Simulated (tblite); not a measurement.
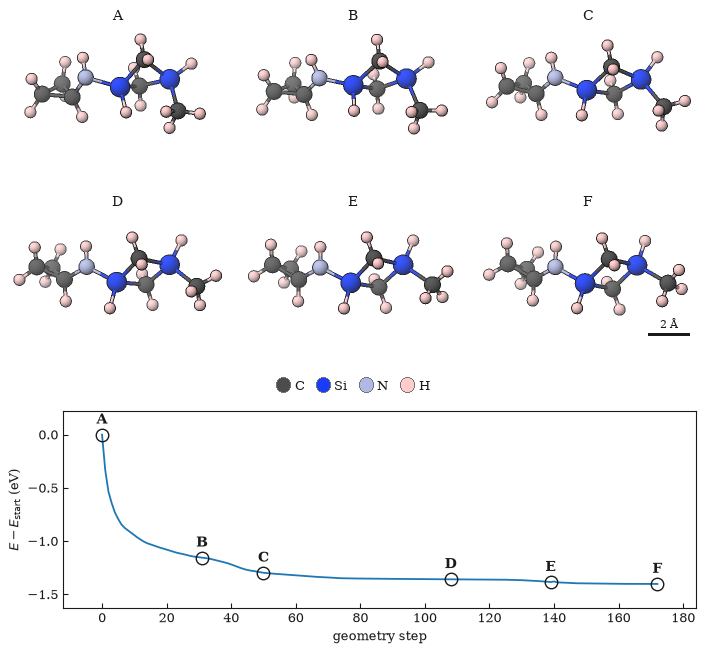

Frames of a relaxation of C₆H₁₅NSi₂, marked on the history of the run. The picture is a ball-and-stick view, seen at a tilt.

All numbers below come from GFN2-xTB geometry optimisation, gas phase in tblite 0.8.0. 

Describe the path.

Answer. Over 172 geometry steps the energy falls by 1.402 eV. The largest move after the best rigid fit is that of an H atom, 2.44 Å. By element the largest moves are H 2.44 Å, C 1.21 Å, Si 0.57 Å, N 0.35 Å. Among the contacts that change: C–Si 1.865 → 1.923 Å, C–N 1.471 → 1.420 Å, C–Si 1.848 → 1.895 Å, C–H 1.132 → 1.086 Å. Bond angles that change, for instance: Si–N–C 106.7° → 123.7°, H–C–H 117.2° → 106.5°, H–C–H 117.1° → 106.4°. Among other motions, torsion angles change about C–Si by about 50°, C–Si by about 40°, C–Si by about 35°. From step 0 to 31: an H atom moves most (0.51 Å), energy −1.155 eV. From step 31 to 50: H atoms move most (0.64 Å), energy −0.142 eV. From step 50 to 108: an H atom moves most (0.54 Å), energy −0.060 eV. From step 108 to 139: an H atom moves most (0.68 Å), energy −0.027 eV. From step 139 to 172: an H atom moves most (0.45 Å), energy −0.018 eV.

```
step  E − E(0), eV
   0        0.0000
   1       -0.3359
   2       -0.5377
   3       -0.6444
   4       -0.7322
   5       -0.7923
   6       -0.8431
   7       -0.8756
   8       -0.8988
   9       -0.9214
  10       -0.9451
  19       -1.0714
  27       -1.1365
  36       -1.1851
  44       -1.2630
  53       -1.3056
  61       -1.3234
  70       -1.3413
  78       -1.3508
  87       -1.3535
  95       -1.3557
 104       -1.3568
 112       -1.3584
 121       -1.3612
 129       -1.3660
 138       -1.3822
 146       -1.3943
 155       -1.3998
 163       -1.4015
 172       -1.4022
```

Timing: the GFN2-xTB geometry optimisation behind this (24 atoms in its input) took 3.4 s of wall time on one thread of Arm Neoverse N1, with a peak memory of 0.18 GiB. The host was shared, so the time is rough.
